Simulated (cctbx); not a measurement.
# Structure factors of OsO₂: free atoms against the crystal

OsO₂ in the tetragonal space group P4₂/mnm; a = 4.500 Å and c = 3.197 Å. Static structure factors of the conventional cell, from a density by PBE in GPAW (a 550 eV cutoff and 4 × 4 × 6 k-points), are set against those of free spherical atoms at the same places. The cell and the atoms were relaxed with PBE first. The right panel gives the relative changes of the structure factors for X-rays and for electrons, without the weakest reflections.

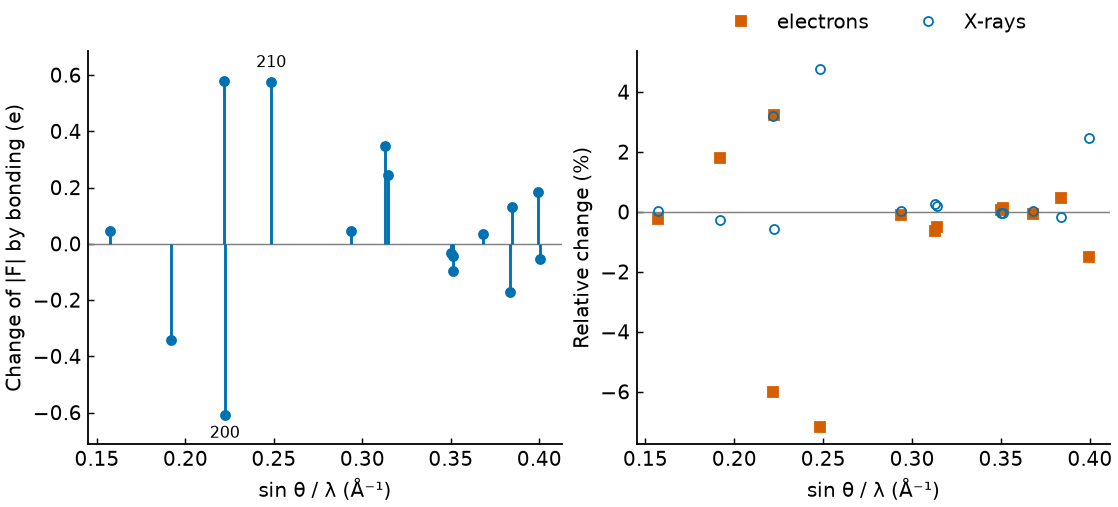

Among the reflections shown the largest change is on 200: |F| goes from 109.62 to 109.01 e, a change of −0.6 %. Electrons feel the nuclei and the electrons together, and at low angles the two nearly cancel, so the same change of density weighs more: for electrons the structure factor of 210 changes by −7.2 %, for X-rays by 4.8 %.

| reflection | d (Å) | free atoms (e) | crystal (e) | change (e) |
| --- | --- | --- | --- | --- |
| 110 | 3.182 | 138.35 | 138.39 | 0.045 |
| 101 | 2.606 | 121.36 | 121.02 | −0.341 |
| 111 | 2.256 | 18.17 | 18.75 | 0.579 |
| 200 | 2.250 | 109.62 | 109.01 | −0.607 |
| 210 | 2.013 | 12.09 | 12.67 | 0.576 |
| 211 | 1.703 | 119.22 | 119.26 | 0.047 |
| 002 | 1.599 | 127.82 | 128.17 | 0.349 |
| 220 | 1.591 | 120.45 | 120.70 | 0.244 |

Values given without a source come from calculations.

Measured cost of this study's runs, whether or not they are used above (OsO2), on shared hosts:

| program | run | level | atoms | k-mesh | cutoff | hardware | wall time |
| --- | --- | --- | --- | --- | --- | --- | --- |
| GPAW | SCF and density | PBE | 6 | 6×4×4 | 550 eV | 4 MPI ranks of Intel Xeon 6975P-C (Granite Rapids) | 12 s |
| cctbx | structure factors | – | – | – | – | 1 thread of Intel Xeon 6975P-C (Granite Rapids) | 0.22 s |

Each time is that of one step. Some steps read the files of earlier runs, which need not all be listed here.
